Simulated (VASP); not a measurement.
# How a change of volume changes BAs (F-43m)

Strain engineering needs slopes: what does a change of volume do to the lattice and the band edges of BAs?

Program: VASP 6.6.1. Level of theory: LDA; plane waves and PAW (B, As), in the first sound run; inputs show where later runs differ. Results are calculated unless marked as measured.

## 1. Set-up

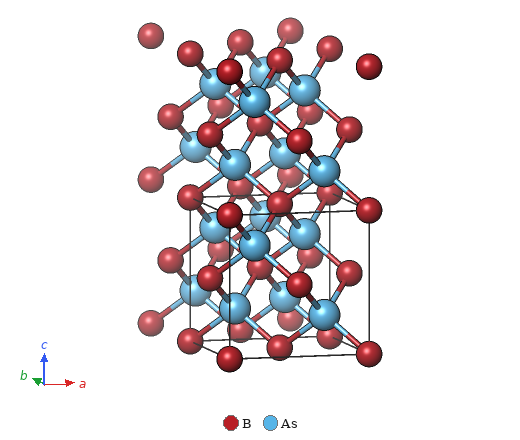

The cell as given, slightly off an axis (boron red, arsenic blue). 1×2×2 cells are drawn. This picture shows the conventional cell, with its axes. Bonds to atoms that aren't drawn are left out. Some periodic images of atoms are drawn too.

Structure file:

```xyz
2
Lattice="0.0000 2.3885 2.3885 2.3885 0.0000 2.3885 2.3885 2.3885 0.0000" Properties=species:S:1:pos:R:3 pbc="T T T"
B     0.0000    0.0000    0.0000
As    1.1943    1.1943    1.1943
```

## 2. Relax the crystal, LDA

The series starts from the cell that this level prefers, so that zero strain is near zero stress.

This step took 2 runs in a row; the last is shown.

Level: LDA; plane waves and PAW (B, As).

Contents of INCAR:

```
SYSTEM = BAs
PREC = Accurate
ENCUT = 480
EDIFF = 1E-07
NELM = 120
ISMEAR = 0
SIGMA = 0.02
LREAL = .FALSE.
ALGO = Normal
GGA = CA
NBANDS = 10
LASPH = .TRUE.
LORBIT = 11
LWAVE = .FALSE.
LCHARG = .FALSE.
KPAR = 12
IBRION = 2
NSW = 40
ISIF = 3
EDIFFG = -0.005
POTIM = 0.4
```

Contents of POSCAR:

```
BAs
1.0
    0.0000000000      2.3711864423      2.3711864423
    2.3711864423      0.0000000000      2.3711864423
    2.3711864423      2.3711864423      0.0000000000
B As
1 1
Direct
    0.0000000000      0.0000000000      0.0000000000
    0.2500000000      0.2500000000      0.2500000000
```

Contents of KPOINTS:

```
Automatic mesh
0
Gamma
11 11 11
0 0 0
```

The projector-augmented-wave data sets are B and As (LDA family, release 64).

Command:

```console
mpirun -np 12 vasp_std
```

What it wrote:

```text
[banner, memory and clock lines left out]
running   12 mpi-ranks, on    1 nodes
[...]
|                                                                             |
|           W    W    AA    RRRRR   N    N  II  N    N   GGGG   !!!           |
|           W    W   A  A   R    R  NN   N  II  NN   N  G    G  !!!           |
|           W    W  A    A  R    R  N N  N  II  N N  N  G       !!!           |
|           W WW W  AAAAAA  RRRRR   N  N N  II  N  N N  G  GGG   !            |
|           WW  WW  A    A  R   R   N   NN  II  N   NN  G    G                |
|           W    W  A    A  R    R  N    N  II  N    N   GGGG   !!!           |
|                                                                             |
|     For optimal performance we recommend to set                             |
|       NCORE = 2 up to number-of-cores-per-socket                            |
|     NCORE specifies how many cores store one orbital (NPAR=cpu/NCORE).      |
|     This setting can greatly improve the performance of VASP for DFT.       |
[...]
|     Unfortunately you need to use the default for GW and RPA                |
|     calculations (for HF NCORE is supported but not extensively tested      |
|     yet).                                                                   |
|                                                                             |

 LDA part: xc-table for (Slater(with rela. corr.)+CA(PZ))
 , standard interpolation
 POSCAR, INCAR and KPOINTS ok, starting setup
[...]
entering main loop
       N       E                     dE             d eps       ncg     rms          rms(c)
DAV:   1     0.116236973695E+02    0.11624E+02   -0.37856E+03  1120   0.671E+02
DAV:   2    -0.129845126785E+02   -0.24608E+02   -0.23448E+02  1546   0.106E+02
DAV:   3    -0.136938673852E+02   -0.70935E+00   -0.70778E+00  1340   0.180E+01
DAV:   4    -0.136959049849E+02   -0.20376E-02   -0.20375E-02  1350   0.105E+00
[...]
DAV:  11    -0.129262887899E+02   -0.13915E-05   -0.16086E-06  1362   0.929E-03    0.130E-02
DAV:  12    -0.129262886184E+02    0.17141E-06   -0.80753E-07  1244   0.399E-03    0.292E-03
DAV:  13    -0.129262886225E+02   -0.40052E-08   -0.29093E-08   710   0.126E-03
   1 F= -.12926289E+02 E0= -.12926289E+02  d E =-.129263E+02
[...]
reached required accuracy - stopping structural energy minimisation
```

The job ended after 5.2 s (12 MPI ranks of AMD EPYC 7R43, shared host; peak memory 1.2 GiB).

Lines that name or quote the potential files are left out of all logs, and their timing lines are given in words.

From OUTCAR (step 2):

```text
  Total        0.0001635      0.0001635      0.0001635      0.0000000      0.0000000      0.0000000
  in kB        0.0098261      0.0098261      0.0098261      0.0000000      0.0000000      0.0000000
  external PRESSURE =       0.0098261 kB  Pullay stress =       0.0000000 kB

 POSITION                                       TOTAL-FORCE (eV/Angst)
 -----------------------------------------------------------------------------------
      0.00000      0.00000      0.00000         0.000000      0.000000      0.000000
      1.18559      1.18559      1.18559        -0.000000     -0.000000     -0.000000
 -----------------------------------------------------------------------------------
    total drift:                                0.000000      0.000000      0.000000

  FREE ENERGIE OF THE ION-ELECTRON SYSTEM (eV)
  ---------------------------------------------------
  free  energy   TOTEN  =       -12.9262886225 eV

  energy  without entropy=      -12.9262886225  energy(sigma->0) =      -12.92628862

 reached required accuracy - stopping structural energy minimisation

[... 3 further parts left out ...]
[key lines of the parts left out:]
E-fermi :   6.5873
```

Numbers from this step:

| Item | Value |
| --- | --- |
| energy(sigma→0) of the program | -12.9263 eV |
| stress, compression positive | xx, yy, zz 0.00, 0.00, 0.00 GPa |
| volume | 26.664 Å³ |
| ionic steps | 1 |

## 3. Relax at fixed volume, LDA

One member in full: the volume is scaled by 1.015, and the cell is held.

Level: LDA; plane waves and PAW (B, As).

INCAR: that of step 2 with these lines changed.

```diff
@@ -15,7 +15,8 @@
 LCHARG = .FALSE.
-KPAR = 12
+KPAR = 3
 IBRION = 2
 NSW = 40
-ISIF = 3
-EDIFFG = -0.005
+ISIF = 2
+EDIFFG = -0.004
 POTIM = 0.4
+MAXMIX = 40
```

Contents of POSCAR:

```
BAs
1.0
    0.0000000000      2.3829835840      2.3829835840
    2.3829835840      0.0000000000      2.3829835840
    2.3829835840      2.3829835840      0.0000000000
B As
1 1
Direct
    0.0000000000      0.0000000000      0.0000000000
    0.2500000000      0.2500000000      0.2500000000
```

KPOINTS is that of step 2.

Command:

```console
mpirun -np 3 vasp_std
```

What it wrote:

```text
[banner, memory and clock lines left out]
running    3 mpi-ranks, on    1 nodes
[...]
LDA part: xc-table for (Slater(with rela. corr.)+CA(PZ))
 , standard interpolation
 POSCAR, INCAR and KPOINTS ok, starting setup
[...]
entering main loop
       N       E                     dE             d eps       ncg     rms          rms(c)
DAV:   1     0.955301793866E+01    0.95530E+01   -0.37106E+03  1120   0.662E+02
DAV:   2    -0.130437532939E+02   -0.22597E+02   -0.21587E+02  1544   0.104E+02
DAV:   3    -0.136592582778E+02   -0.61550E+00   -0.61434E+00  1328   0.170E+01
DAV:   4    -0.136609683876E+02   -0.17101E-02   -0.17099E-02  1380   0.101E+00
[...]
DAV:  11    -0.129236771661E+02   -0.14379E-05   -0.15964E-06  1370   0.926E-03    0.126E-02
DAV:  12    -0.129236770002E+02    0.16585E-06   -0.84150E-07  1246   0.405E-03    0.285E-03
DAV:  13    -0.129236770025E+02   -0.22551E-08   -0.30578E-08   708   0.129E-03
   1 F= -.12923677E+02 E0= -.12923677E+02  d E =-.129237E+02
[...]
reached required accuracy - stopping structural energy minimisation
```

Elapsed: 11 s, on 3 MPI ranks; peak memory 0.3 GiB; 29 s of CPU time.

From OUTCAR (step 3):

```text
  Total       -0.3596686     -0.3596686     -0.3596686      0.0000000     -0.0000000      0.0000000
  in kB      -21.2921706    -21.2921706    -21.2921706      0.0000000     -0.0000000      0.0000000
  external PRESSURE =     -21.2921706 kB  Pullay stress =       0.0000000 kB

 POSITION                                       TOTAL-FORCE (eV/Angst)
 -----------------------------------------------------------------------------------
      0.00000      0.00000      0.00000        -0.000000     -0.000000     -0.000000
      1.19149      1.19149      1.19149         0.000000      0.000000      0.000000
 -----------------------------------------------------------------------------------
    total drift:                                0.000000      0.000000      0.000000

  FREE ENERGIE OF THE ION-ELECTRON SYSTEM (eV)
  ---------------------------------------------------
  free  energy   TOTEN  =       -12.9236770025 eV

  energy  without entropy=      -12.9236770025  energy(sigma->0) =      -12.92367700

[... 2 parts as in an earlier step ...]

[... 2 further parts left out ...]
[key lines of the parts left out:]
E-fermi :   6.3730
```

Read from the output:

| Property | Result |
| --- | --- |
| energy(sigma→0) of the program | -12.9237 eV |
| stress, compression positive | xx, yy, zz -2.13, -2.13, -2.13 GPa |
| ionic steps | 1 |

## 4. Band edges, TB-mBJ with spin-orbit coupling

Short lines in KPOINTS_OPT sample the zone centre along and across the axis, for masses, and the other valleys.

Level: TB-mBJ, spin-orbit coupling; plane waves and PAW (B, As).

Contents of INCAR:

```
SYSTEM = BAs
PREC = Accurate
ENCUT = 480
EDIFF = 1E-06
NELM = 150
ISMEAR = 0
SIGMA = 0.02
LREAL = .FALSE.
ALGO = Normal
METAGGA = MBJ
LASPH = .TRUE.
LNONCOLLINEAR = .TRUE.
MAGMOM = 0 0 0 0 0 0
NBANDS = 18
GGA_COMPAT = .FALSE.
LSORBIT = .TRUE.
LWAVE = .FALSE.
LCHARG = .FALSE.
KPAR = 3
```

POSCAR is that of step 3.

Contents of KPOINTS:

```
Automatic mesh
0
Gamma
9 9 9
0 0 0
```

Contents of KPOINTS_OPT:

```
Line mode
6
Line-mode
Reciprocal
  0.00000000   0.00000000   0.00000000
  0.01896318   0.01896318   0.00000000

  0.00000000   0.00000000   0.00000000
  0.00000000  -0.01896318  -0.01896318

  0.31000000   0.31000000   0.00000000
  0.50000000   0.50000000   0.00000000

  0.00000000   0.31000000   0.31000000
  0.00000000   0.50000000   0.50000000

  0.45000000   0.45000000   0.45000000
  0.50000000   0.50000000   0.50000000

  0.45000000   0.00000000   0.00000000
  0.50000000   0.00000000   0.00000000

  0.42500000   0.42500000   0.00000000
  0.42500000   0.44396318   0.01896318

  0.50000000   0.50000000   0.50000000
  0.48659101   0.51340899   0.50000000
```

Command:

```console
mpirun -np 3 vasp_ncl
```

What it wrote:

```text
[banner, memory and clock lines left out]
running    3 mpi-ranks, on    1 nodes
[...]
|                                                                             |
|               ----> ADVICE to this user running VASP <----                  |
|                                                                             |
|     You enforced a specific xc type in the INCAR file but a different       |
|     [... a line on the potential file left out ...]
|     I HOPE YOU KNOW WHAT YOU ARE DOING!                                     |
|                                                                             |

 LDA part: xc-table for (None), standard interpolation
 POSCAR, INCAR and KPOINTS ok, starting setup
[...]
entering main loop
       N       E                     dE             d eps       ncg     rms          rms(c)
DAV:   1    -0.824042380986E+01   -0.82404E+01   -0.32068E+03  1980   0.742E+02
DAV:   2    -0.348976606617E+02   -0.26657E+02   -0.24448E+02  2728   0.132E+02
DAV:   3    -0.360981098574E+02   -0.12004E+01   -0.11883E+01  2410   0.248E+01
DAV:   4    -0.361030893989E+02   -0.49795E-02   -0.49773E-02  2292   0.176E+00
[...]
DAV:  29    -0.330589612648E+02   -0.30696E-05   -0.54995E-10  1014   0.195E-04    0.458E-05
DAV:  30    -0.330589649420E+02   -0.36772E-05   -0.46568E-11  1014   0.708E-05    0.464E-05
DAV:  31    -0.330589658364E+02   -0.89433E-06   -0.47752E-12  1014   0.219E-05
   1 F= -.33058966E+02 E0= -.33058966E+02  d E =-.135921E-17  mag=     0.0000     0.0000    -0.0000
 Start KPOINTS_OPT (optional k-point list driver)
k-point batch [1-48\48]
       N       E                     dE             ncg
DAV:   1     0.166219998293E+04   -0.80218E+04     1728
DAV:   2     0.253955094450E+03   -0.14082E+04     2468
DAV:   3     0.197059960793E+03   -0.56895E+02     2080
DAV:   4     0.196801615944E+03   -0.25834E+00     2062
DAV:   5     0.196800787854E+03   -0.82809E-03     1938
DAV:   6     0.196800784068E+03   -0.37856E-05     1788
DAV:   7     0.196800783996E+03   -0.71526E-07     1594
```

Run time: 2.7 min. Hardware: 3 MPI ranks; peak memory 0.66 GiB; 8.1 min of CPU time.

OUTCAR, selected parts (step 4):

```text
  LATTYP: Found a face centered cubic cell.
 ALAT       =     4.7659671680

 Subroutine GETGRP returns: Found 24 space group operations
 (whereof 24 operations were pure point group operations)

The static configuration has the point symmetry T_d .

 Found     55 irreducible k-points:

   k-points           NKPTS =     55   k-points in BZ     NKDIM =     55   number of bands    NBANDS=     18

   dimension x,y,z NGX =    24 NGY =   24 NGZ =   24
   dimension x,y,z NGXF=    48 NGYF=   48 NGZF=   48

   ENCUT  =  480.0 eV  35.28 Ry    5.94 a.u.   6.02  6.02  6.02*2*pi/ulx,y,z

   NELECT =       8.0000    total number of electrons

 E-fermi :   6.4487

 k-point     1 :       0.0000    0.0000    0.0000
  band No.  band energies     occupation
    ...
      4       6.1322      1.00000
      5       6.3378      1.00000
      6       6.3378      1.00000
      7       6.3378      1.00000
      8       6.3378      1.00000
      9       9.9447      0.00000
     10       9.9447      0.00000
     11      10.1432      0.00000
     12      10.1432      0.00000
     13      10.1432      0.00000
    ...

 k-point     2 :       0.1111    0.0000    0.0000
  band No.  band energies     occupation
    ...
      4       4.7074      1.00000
      5       5.8769      1.00000
      6       5.8769      1.00000
      7       6.0061      1.00000
      8       6.0079      1.00000
      9      10.2526      0.00000
     10      10.2526      0.00000
     11      10.4953      0.00000
     12      10.4953      0.00000
     13      10.6022      0.00000
    ...

  Total       11.2326052     11.2326052     11.2326052      0.0000000      0.0000000     -0.0000000
  in kB      664.9636851    664.9636851    664.9636851      0.0000000      0.0000000     -0.0000000
  external PRESSURE =     664.9636851 kB  Pullay stress =       0.0000000 kB

 POSITION                                       TOTAL-FORCE (eV/Angst)
 -----------------------------------------------------------------------------------
      0.00000      0.00000      0.00000         0.000000      0.000000      0.000000
      1.19149      1.19149      1.19149        -0.000000     -0.000000     -0.000000
 -----------------------------------------------------------------------------------
    total drift:                                0.000000      0.000000      0.000000

  FREE ENERGIE OF THE ION-ELECTRON SYSTEM (eV)
  ---------------------------------------------------
  free  energy   TOTEN  =       -33.0589658364 eV

  energy  without entropy=      -33.0589658364  energy(sigma->0) =      -33.05896584

 Spin-Orbit-Coupling matrix elements
 Ion:    1  E_soc:     -0.0000080
 Ion:    2  E_soc:     -0.0205086

[... 1 part as in an earlier step ...]

[... 7 further parts left out ...]
```

## 5. Band edges, r2SCAN with spin-orbit coupling

Short lines in KPOINTS_OPT sample the zone centre along and across the axis, for masses, and the other valleys.

Level: r2SCAN, spin-orbit coupling; plane waves and PAW (B, As).

INCAR: that of step 4 with these lines changed.

```diff
@@ -4,3 +4,3 @@
 EDIFF = 1E-06
-NELM = 150
+NELM = 100
 ISMEAR = 0
@@ -9,3 +9,3 @@
 ALGO = Normal
-METAGGA = MBJ
+METAGGA = R2SCAN
 LASPH = .TRUE.
```

POSCAR is that of step 4.

KPOINTS is that of step 4.

KPOINTS_OPT is that of step 4.

Command:

```console
mpirun -np 3 vasp_ncl
```

What it wrote:

```text
[banner, memory and clock lines left out]
running    3 mpi-ranks, on    1 nodes
[...]
[... a notice as in an earlier step ...]

 LDA part: xc-table for (None), standard interpolation
 POSCAR, INCAR and KPOINTS ok, starting setup
[...]
entering main loop
       N       E                     dE             d eps       ncg     rms          rms(c)
DAV:   1    -0.142037925185E+03   -0.14204E+03   -0.32929E+03  1980   0.759E+02
DAV:   2    -0.170666495511E+03   -0.28629E+02   -0.26284E+02  2778   0.139E+02
DAV:   3    -0.172014002127E+03   -0.13475E+01   -0.13338E+01  2406   0.271E+01
DAV:   4    -0.172020205282E+03   -0.62032E-02   -0.62005E-02  2304   0.212E+00
[...]
DAV:  10    -0.170397815917E+03   -0.48755E-04   -0.38954E-05  2210   0.601E-02    0.422E-02
DAV:  11    -0.170397823304E+03   -0.73870E-05   -0.62167E-06  2196   0.278E-02    0.957E-03
DAV:  12    -0.170397822991E+03    0.31346E-06   -0.48283E-07  1814   0.876E-03
   1 F= -.17039782E+03 E0= -.17039782E+03  d E =-.191801E-19  mag=     0.0000     0.0000     0.0000
 Start KPOINTS_OPT (optional k-point list driver)
k-point batch [1-48\48]
       N       E                     dE             ncg
DAV:   1     0.159274088511E+04   -0.80912E+04     1728
DAV:   2     0.147980194544E+03   -0.14448E+04     2480
DAV:   3     0.874204484086E+02   -0.60560E+02     2062
DAV:   4     0.871261829544E+02   -0.29427E+00     2006
DAV:   5     0.871252329692E+02   -0.94999E-03     1920
DAV:   6     0.871252283000E+02   -0.46692E-05     1812
DAV:   7     0.871252282187E+02   -0.81311E-07     1550
```

It took 3.2 min on 3 MPI ranks; peak memory 0.64 GiB.

(Continued in part 2 of 2.)

[Lines on the potential files, build, host, timing and source positions are cut from VASP's logs without a mark.]

[Logs are printed without paths, hosts, clocks, repeated set-up lines and the standing remarks that a program may print on its own settings, such as how far it seeks lower states.]

[Hosts, paths, dates, database ids (printed as entryN), source tags and the programs' standing remarks are cut or masked in the printed files.]

[In band tables of VASP the shares of atoms and orbitals are scaled to a sum of 1 inside the atoms' spheres.]
